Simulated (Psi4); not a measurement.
Run report: SiH₃ (charge +1), geometry relaxation

System: SiH₃, charge +1, SMILES [SiH3+].
Method: TPSS/aug-cc-pVDZ, RKS, dispersion D3(BJ) (Psi4 1.11).

The atoms were displaced at random from an optimised geometry.

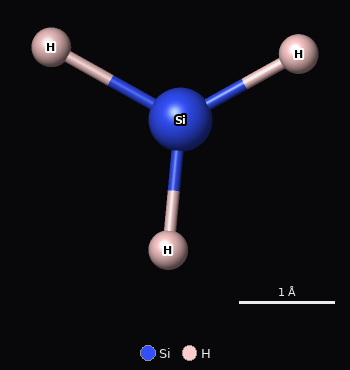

*The structure as given in the input (ball-and-stick view, seen on its broad side).*

Bond lengths as drawn: H–Si 1.38 to 1.56 Å.

**Input (h3si_ase.py)**
```python
import numpy as np
from ase.calculators.psi4 import Psi4
from ase.io import read
from ase.optimize import LBFGS

mol = read('h3si.xyz')
calc = Psi4(atoms=mol, method='tpss-d3bj2b', basis='aug-cc-pVDZ', memory='1600MB', num_threads=1, charge=1, multiplicity=1, label='h3si')
mol.calc = calc

opt = LBFGS(mol)
done = opt.run(fmax=0.01, steps=60)
print('converged:', done)
for s, p in zip(mol.symbols, mol.positions):
    print(f'{s:2s} {p[0]:12.6f} {p[1]:12.6f} {p[2]:12.6f}')
```

**File h3si.xyz**
```
4
H3Si
Si    -0.032905     0.056658     0.050895
H      0.728010     0.721724     1.066148
H     -0.114270    -1.499494    -0.026488
H     -0.580329     0.702458    -1.040734
```

Run on 1 thread of Intel Xeon @ 2.50GHz (Skylake/Cascade Lake), 96 GiB of memory available, shared host.

Launch command:
```bash
python h3si_ase.py
```

**Output**
```
gradient() will perform analytic gradient computation.

   => Loading Basis Set <=

    Name: AUG-CC-PVDZ
    Role: ORBITAL
    Keyword: BASIS

   => TPSS-D3(BJ): Empirical Dispersion <=

        s6 =       1.000000
        s8 =       1.943500
        a1 =       0.453500
        a2 =       4.475200

         ---------------------------------------------------------
                                   SCF
                              RKS Reference
                        1 Threads,   1525 MiB Core
         ---------------------------------------------------------

  ==> Geometry <==

    Molecular point group: c1
    Full point group: C1

    Geometry (in Angstrom), charge = 1, multiplicity = 1:

       Center              X                  Y                   Z               Mass
    ------------   -----------------  -----------------  -----------------  -----------------
         SI          -0.000009595862    -0.000003929394     0.000002052857    27.976926534650
         H            0.723875290119     0.705803237950     1.082326315625     1.007825032230
         H           -0.100695741427    -1.477482721439     0.017597375427     1.007825032230
         H           -0.622913170387     0.771788562316    -1.099980677761     1.007825032230

  Running in c1 symmetry.

  Rotational constants: A =      5.08391  B =      5.08336  C =      2.54182 [cm^-1]
  Rotational constants: A = 152411.70224  B = 152395.30946  C =  76201.75323 [MHz]
  Nuclear repulsion =   15.625288918118537

  Charge       = 1
  Multiplicity = 1
  Electrons    = 16
  Nalpha       = 8
  Nbeta        = 8

  ==> Algorithm <==

  SCF Algorithm Type is DF.
  DIIS enabled.
  MOM disabled.
  Fractional occupation disabled.
  Guess Type is SAD.
  Energy threshold   = 1.00e-08
  Density threshold  = 1.00e-08
  Integral threshold = 1.00e-12

  ==> Primary Basis <==

  Basis Set: AUG-CC-PVDZ
    Blend: AUG-CC-PVDZ
    Number of shells: 26
    Number of basis functions: 54
    Number of Cartesian functions: 56
    Spherical Harmonics?: true
    Max angular momentum: 2

  ==> DFT Potential <==

   => LibXC <=

    Version 7.1.2

   => Composite Functional: TPSS-D3BJ2B <=

    TPSS Meta-GGA XC Functional

    Deriv               =              1
    GGA                 =           TRUE
    Meta                =           TRUE

    Exchange Hybrid     =          FALSE
    MP2 Hybrid          =          FALSE

   => Exchange Functionals <=

    1.0000   XC_MGGA_X_TPSS

   => Correlation Functionals <=

    1.0000   XC_MGGA_C_TPSS

   => LibXC Density Thresholds  <==

    XC_MGGA_C_TPSS:  1.00E-15
    XC_MGGA_X_TPSS:  1.00E-15

   => Molecular Quadrature <=

    Radial Scheme          =       TREUTLER
    Pruning Scheme         =           NONE
    Nuclear Scheme         =       TREUTLER

    Blocking Scheme        =         OCTREE
    BS radius alpha        =              1
    Pruning alpha          =              1
    Radial Points          =             75
    Spherical Points       =            302
    Total Points           =          88562
    Total Blocks           =            707
    Max Points             =            256
    Max Functions          =             54
    Weights Tolerance      =       1.00E-15

   => Loading Basis Set <=

    Name: (AUG-CC-PVDZ AUX)
    Role: JKFIT
    Keyword: DF_BASIS_SCF

  ==> Integral Setup <==

  DFHelper Memory: AOs need 0.006 GiB; user supplied 0.770 GiB.
  SCF_SUBTYPE=INCORE selected. In-core MEM_DF algorithm will be used.
  Using in-core AOs.

  ==> MemDFJK: Density-Fitted J/K Matrices <==

    J tasked:                   Yes
    K tasked:                    No
    wK tasked:                   No
    Memory [MiB]:               788
    Algorithm:                 Core
    Schwarz Cutoff:           1E-12
    Mask sparsity (%):       0.0000
    Fitting Condition:        1E-10

   => Auxiliary Basis Set <=

  Basis Set: (AUG-CC-PVDZ AUX)
    Blend: AUG-CC-PVDZ-JKFIT
    Number of shells: 76
    Number of basis functions: 224
    Number of Cartesian functions: 255
    Spherical Harmonics?: true
    Max angular momentum: 3

  Cached 100.0% of DFT collocation blocks in 0.347 [GiB].

  Minimum eigenvalue in the overlap matrix is 7.8343031003E-04.
  Reciprocal condition number of the overlap matrix is 1.2198455607E-04.
    Using symmetric orthogonalization.

  ==> Pre-Iterations <==

  SCF Guess: Superposition of Atomic Densities via on-the-fly atomic UHF (no occupation information).

   -------------------------
    Irrep   Nso     Nmo
   -------------------------
     A         54      54
   -------------------------
    Total      54      54
   -------------------------

  ==> Iterations <==

                           Total Energy        Delta E     RMS |[F,P]|

   @DF-RKS iter SAD:  -290.89814893593950   -2.90898e+02   0.00000e+00
   @DF-RKS iter   1:  -290.95127021924668   -5.31213e-02   1.75470e-03 DIIS/ADIIS
   @DF-RKS iter   2:  -290.95715894630047   -5.88873e-03   3.94764e-04 DIIS/ADIIS
   @DF-RKS iter   3:  -290.95756707226138   -4.08126e-04   1.20005e-04 DIIS/ADIIS
   @DF-RKS iter   4:  -290.95759703370038   -2.99614e-05   7.06897e-06 DIIS
   @DF-RKS iter   5:  -290.95759713733173   -1.03631e-07   4.03270e-07 DIIS
   @DF-RKS iter   6:  -290.95759713773276   -4.01030e-10   2.12886e-08 DIIS
   @DF-RKS iter   7:  -290.95759713773401   -1.25056e-12   2.01588e-09 DIIS
  Energy and wave function converged.

  ==> Post-Iterations <==

   Electrons on quadrature grid:
      Ntotal   =   16.0000012073 ; deviation = 1.207e-06

    Orbital Energies [Eh]
    ---------------------

    Doubly Occupied:

       1A    -66.049458     2A     -5.464723     3A     -3.849880
       4A     -3.835005     5A     -3.835005     6A     -0.777943
       7A     -0.608840     8A     -0.608823

    Virtual:

       9A     -0.405890    10A     -0.247611    11A     -0.208242
      12A     -0.208223    13A     -0.156263    14A     -0.119703
      15A     -0.119700    16A     -0.116111    17A     -0.116107
      18A     -0.099735    19A     -0.044809    20A     -0.040024
      21A     -0.040023    22A      0.028480    23A      0.059790
      24A      0.059799    25A      0.086206    26A      0.090542
      27A      0.090546    28A      0.114377    29A      0.133960
      30A      0.133967    31A      0.142579    32A      0.153201
      33A      0.214090    34A      0.214097    35A      0.264138
      36A      0.264147    37A      0.335913    38A      0.359097
      39A      0.359120    40A      0.493104    41A      0.529213
      42A      0.529225    43A      0.723652    44A      0.808691
      45A      0.808727    46A      1.306292    47A      1.372493
      48A      1.457604    49A      1.457630    50A      1.543601
      51A      1.543637    52A      1.546801    53A      1.816628
      54A      1.816649

    Final Occupation by Irrep:
              A
    DOCC [     8 ]
    NA   [     8 ]
    NB   [     8 ]

  @DF-RKS Final Energy:  -290.95759713773401

   => Energetics <=

    Nuclear Repulsion Energy =             15.6252889181185370
    One-Electron Energy =                -428.2846272881290588
    Two-Electron Energy =                 143.4399761329221690
    DFT Exchange-Correlation Energy =     -21.7364937177509958
    Empirical Dispersion Energy =          -0.0017411828946382
    VV10 Nonlocal Energy =                  0.0000000000000000
    Total Energy =                       -290.9575971377340124

Computation Completed

Properties will be evaluated at   0.000000,   0.000000,   0.000000 [a0]

Properties computed using the SCF density matrix

 Multipole Moments:

 ------------------------------------------------------------------------------------
     Multipole            Electronic (a.u.)      Nuclear  (a.u.)        Total (a.u.)
 ------------------------------------------------------------------------------------

 L = 1.  Multiply by 2.5417464519 to convert [e a0] to [Debye]
 Dipole X            :         -0.0003341            0.0002495           -0.0000846
 Dipole Y            :         -0.0001173            0.0001022           -0.0000151
 Dipole Z            :          0.0000536           -0.0000534            0.0000003
 Magnitude           :                                                    0.0000859

 ------------------------------------------------------------------------------------

	total time  =          5 seconds =       0.08 minutes

         ------------------------------------------------------------
                                   SCF GRAD
         ------------------------------------------------------------

  ==> Geometry <==

    Molecular point group: c1
    Full point group: C1

    Geometry (in Angstrom), charge = 1, multiplicity = 1:

       Center              X                  Y                   Z               Mass
    ------------   -----------------  -----------------  -----------------  -----------------
         SI          -0.000009595862    -0.000003929394     0.000002052857    27.976926534650
         H            0.723875290119     0.705803237950     1.082326315625     1.007825032230
         H           -0.100695741427    -1.477482721439     0.017597375427     1.007825032230
         H           -0.622913170387     0.771788562316    -1.099980677761     1.007825032230

  Nuclear repulsion =   15.625288918118537

  ==> Basis Set <==

  Basis Set: AUG-CC-PVDZ
    Blend: AUG-CC-PVDZ
    Number of shells: 26
    Number of basis functions: 54
    Number of Cartesian functions: 56
    Spherical Harmonics?: true
    Max angular momentum: 2

  ==> DFJKGrad: Density-Fitted SCF Gradients <==

    Gradient:                    1
    J tasked:                  Yes
    K tasked:                   No
    wK tasked:                  No
    Integrals threads:           1
    Memory [MiB]:             1144
    Schwarz Cutoff:          1E-12
    Fitting Condition:       1E-10

   => Auxiliary Basis Set <=

  Basis Set: (AUG-CC-PVDZ AUX)
    Blend: AUG-CC-PVDZ-JKFIT
    Number of shells: 76
    Number of basis functions: 224
    Number of Cartesian functions: 255
    Spherical Harmonics?: true
    Max angular momentum: 3

  ==> DFT Potential <==

   => LibXC <=

    Version 7.1.2

   => Composite Functional: TPSS-D3BJ2B <=

    TPSS Meta-GGA XC Functional

    Deriv               =              1
    GGA                 =           TRUE
    Meta                =           TRUE

    Exchange Hybrid     =          FALSE
    MP2 Hybrid          =          FALSE

   => Exchange Functionals <=

    1.0000   XC_MGGA_X_TPSS

   => Correlation Functionals <=

    1.0000   XC_MGGA_C_TPSS

   => LibXC Density Thresholds  <==

    XC_MGGA_C_TPSS:  1.00E-15
    XC_MGGA_X_TPSS:  1.00E-15

   => Molecular Quadrature <=

    Radial Scheme          =       TREUTLER
    Pruning Scheme         =           NONE
    Nuclear Scheme         =       TREUTLER

    Blocking Scheme        =         OCTREE
    BS radius alpha        =              1
    Pruning alpha          =              1
    Radial Points          =             75
    Spherical Points       =            302
    Total Points           =          88562
    Total Blocks           =            707
    Max Points             =            256
    Max Functions          =             54
    Weights Tolerance      =       1.00E-15

  -Total Gradient:
     Atom            X                  Y                   Z
    ------   -----------------  -----------------  -----------------
       1       -0.000014375184    -0.000029066743     0.000004228828
       2        0.000007795903     0.000006483234     0.000003834787
       3        0.000007324977     0.000014902305     0.000002040029
       4       -0.000002410378     0.000009107938    -0.000012964478

	total time  =          1 seconds =       0.02 minutes
```

**Standard output**
```
Step     Time          Energy          fmax
LBFGS:    0 00:48:19    -7917.137125        3.236349
LBFGS:    1 00:48:27    -7917.311956        1.013976
LBFGS:    2 00:48:33    -7917.336447        0.395378
LBFGS:    3 00:48:40    -7917.342251        0.389177
LBFGS:    4 00:48:47    -7917.354254        0.235555
LBFGS:    5 00:48:54    -7917.355876        0.192825
LBFGS:    6 00:49:00    -7917.357745        0.147256
LBFGS:    7 00:49:07    -7917.358561        0.116511
LBFGS:    8 00:49:14    -7917.359029        0.066849
LBFGS:    9 00:49:20    -7917.359192        0.047361
LBFGS:   10 00:49:27    -7917.359351        0.049975
LBFGS:   11 00:49:34    -7917.359454        0.038758
LBFGS:   12 00:49:40    -7917.359472        0.013336
LBFGS:   13 00:49:46    -7917.359492        0.001682
converged: True
Si     0.000065    -0.004685     0.012487
H      0.723950     0.701123     1.094811
H     -0.100621    -1.482163     0.030082
H     -0.622838     0.767108    -1.087496
```

**Trajectory as extended XYZ (Å, eV, eV/Å), 14 frames, from step=0 to step=13**
```
4
Properties=species:S:1:pos:R:3:forces:R:3 step=0 energy=-7917.13719
Si   -0.0329    0.0567    0.0509    0.5894  -3.1317   0.5649
H     0.7280    0.7217    1.0661    0.3910   0.5171   0.7990
H    -0.1143   -1.4995   -0.0265    0.0357   1.2581   0.3199
H    -0.5803    0.7025   -1.0407   -1.0166   1.3573  -1.6842
4
Properties=species:S:1:pos:R:3:forces:R:3 step=1 energy=-7917.31202
Si   -0.0318    0.0508    0.0519    0.2268  -0.9423  -0.2979
H     0.7263    0.7680    1.0705    0.1303   0.1496   0.4369
H    -0.1211   -1.4426   -0.0289    0.0163   0.2973   0.2920
H    -0.6022    0.7608   -1.0718   -0.3733   0.4957  -0.4309
4
Properties=species:S:1:pos:R:3:forces:R:3 step=2 energy=-7917.33651
Si   -0.0312    0.0481    0.0512    0.2304   0.1207  -0.2977
H     0.7248    0.7894    1.0849   -0.0588  -0.0968   0.1400
H    -0.1250   -1.4179   -0.0178   -0.0024  -0.2167   0.2372
H    -0.6145    0.7896   -1.0764   -0.1689   0.1930  -0.0793
4
Properties=species:S:1:pos:R:3:forces:R:3 step=3 energy=-7917.34232
Si   -0.0306    0.0479    0.0505    0.1903   0.2166  -0.2614
H     0.7204    0.7900    1.0934   -0.0840  -0.1337   0.0664
H    -0.1290   -1.4185   -0.0083    0.0058  -0.2097   0.2100
H    -0.6227    0.7962   -1.0748   -0.1119   0.1269  -0.0148
4
Properties=species:S:1:pos:R:3:forces:R:3 step=4 energy=-7917.35432
Si   -0.0283    0.0480    0.0477    0.0136   0.1690  -0.0858
H     0.7012    0.7823    1.1235   -0.1045  -0.1753  -0.1176
H    -0.1438   -1.4301    0.0295    0.0498   0.0254   0.1056
H    -0.6521    0.8124   -1.0646    0.0412  -0.0190   0.0979
4
Properties=species:S:1:pos:R:3:forces:R:3 step=5 energy=-7917.35594
Si   -0.0279    0.0483    0.0471   -0.0220   0.0560  -0.0436
H     0.6965    0.7765    1.1275   -0.0767  -0.1415  -0.1062
H    -0.1455   -1.4334    0.0380    0.0569   0.0937   0.0809
H    -0.6562    0.8127   -1.0606    0.0420  -0.0082   0.0692
4
Properties=species:S:1:pos:R:3:forces:R:3 step=6 energy=-7917.35781
Si   -0.0276    0.0487    0.0463   -0.0586  -0.0892   0.0066
H     0.6903    0.7664    1.1303   -0.0171  -0.0668  -0.0495
H    -0.1453   -1.4348    0.0501    0.0560   0.1289   0.0440
H    -0.6593    0.8126   -1.0540    0.0199   0.0271  -0.0009
4
Properties=species:S:1:pos:R:3:forces:R:3 step=7 energy=-7917.35862
Si   -0.0276    0.0488    0.0460   -0.0652  -0.0941   0.0216
H     0.6879    0.7612    1.1304    0.0147  -0.0256  -0.0114
H    -0.1432   -1.4321    0.0565    0.0453   0.0804   0.0242
H    -0.6592    0.8139   -1.0508    0.0054   0.0393  -0.0341
4
Properties=species:S:1:pos:R:3:forces:R:3 step=8 energy=-7917.35909
Si   -0.0277    0.0487    0.0458   -0.0561  -0.0296   0.0210
H     0.6877    0.7584    1.1297    0.0276  -0.0048   0.0091
H    -0.1398   -1.4282    0.0606    0.0296   0.0005   0.0115
H    -0.6578    0.8164   -1.0496   -0.0009   0.0339  -0.0414
4
Properties=species:S:1:pos:R:3:forces:R:3 step=9 energy=-7917.35926
Si   -0.0279    0.0486    0.0458   -0.0428   0.0140   0.0146
H     0.6892    0.7579    1.1292    0.0226  -0.0043   0.0086
H    -0.1373   -1.4267    0.0615    0.0203  -0.0330   0.0083
H    -0.6563    0.8179   -1.0503    0.0000   0.0232  -0.0313
4
Properties=species:S:1:pos:R:3:forces:R:3 step=10 energy=-7917.35942
Si   -0.0282    0.0485    0.0459   -0.0222   0.0445   0.0053
H     0.6918    0.7570    1.1285    0.0113  -0.0057   0.0034
H    -0.1337   -1.4262    0.0622    0.0093  -0.0474   0.0054
H    -0.6541    0.8196   -1.0519    0.0016   0.0086  -0.0140
4
Properties=species:S:1:pos:R:3:forces:R:3 step=11 energy=-7917.35952
Si   -0.0285    0.0486    0.0459   -0.0040   0.0385  -0.0011
H     0.6944    0.7557    1.1281    0.0010  -0.0048  -0.0011
H    -0.1304   -1.4272    0.0629    0.0010  -0.0322   0.0021
H    -0.6521    0.8206   -1.0536    0.0019  -0.0015  -0.0001
4
Properties=species:S:1:pos:R:3:forces:R:3 step=12 energy=-7917.35954
Si   -0.0286    0.0486    0.0459    0.0016   0.0131  -0.0017
H     0.6953    0.7547    1.1281   -0.0014  -0.0017  -0.0011
H    -0.1292   -1.4284    0.0634   -0.0010  -0.0092   0.0004
H    -0.6514    0.8207   -1.0541    0.0007  -0.0022   0.0023
4
Properties=species:S:1:pos:R:3:forces:R:3 step=13 energy=-7917.35956
Si   -0.0286    0.0487    0.0459    0.0007   0.0015  -0.0002
H     0.6953    0.7545    1.1282   -0.0004  -0.0003  -0.0002
H    -0.1293   -1.4288    0.0635   -0.0004  -0.0008  -0.0001
H    -0.6515    0.8205   -1.0541    0.0001  -0.0005   0.0007
```

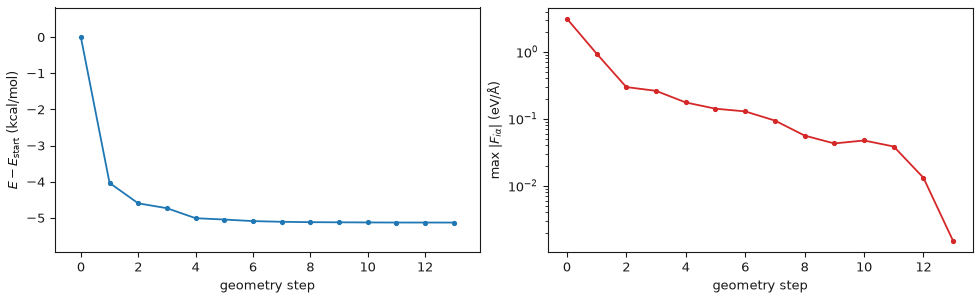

*Progress of the relaxation, step by step (steps are counted from 0).*

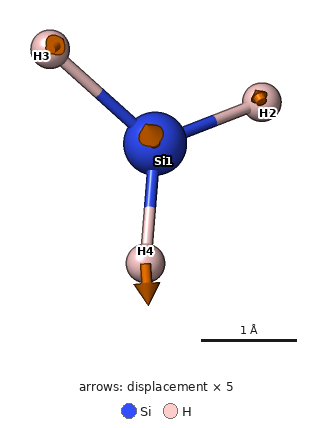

*The starting structure with the displacements as orange arrows, magnified 5 times (ball-and-stick view, seen at a tilt). The two geometries are laid on each other by the best rigid fit.*

After 13 geometry steps the energy has fallen by 5.13 kcal/mol. Largest force component: 3.1 eV/Å at the start, 0.0015 eV/Å at the end. The atom that moves furthest after the best rigid fit is H4 (0.091 Å). By element the largest moves are H 0.091 Å, Si 0.080 Å. Among the contacts that change: Si1–H4 1.381 → 1.481 Å, Si1–H3 1.560 → 1.481 Å, Si1–H2 1.432 → 1.481 Å. Among the angles that change: H3–Si1–H4 114.0° → 120.0°, H2–Si1–H4 123.6° → 120.0°. (Atoms are counted from 1 in the order of the input.)

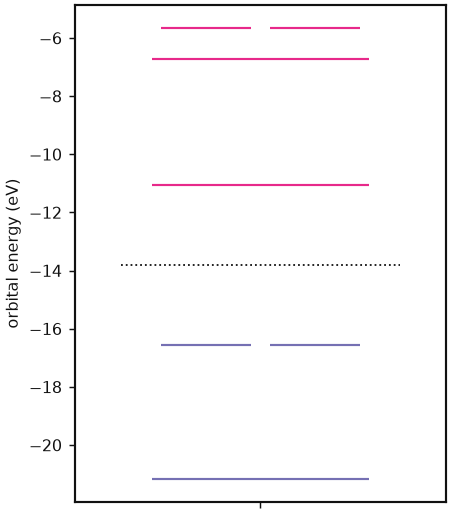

*Orbital energies near the frontier; the dotted line parts filled from empty levels, and levels within 0.02 eV of each other stand side by side.*

Highest filled −16.57 eV, lowest empty −11.04 eV, 5.53 eV apart.

**Results in brief**

```tsv
quantity	value
outcome	converged
total energy	−290.957597 hartree
dispersion energy	−0.001741 hartree
basis functions	54
HOMO	−16.57 eV
LUMO	−11.04 eV
wall time	98 s
peak memory	0.81 GiB
```
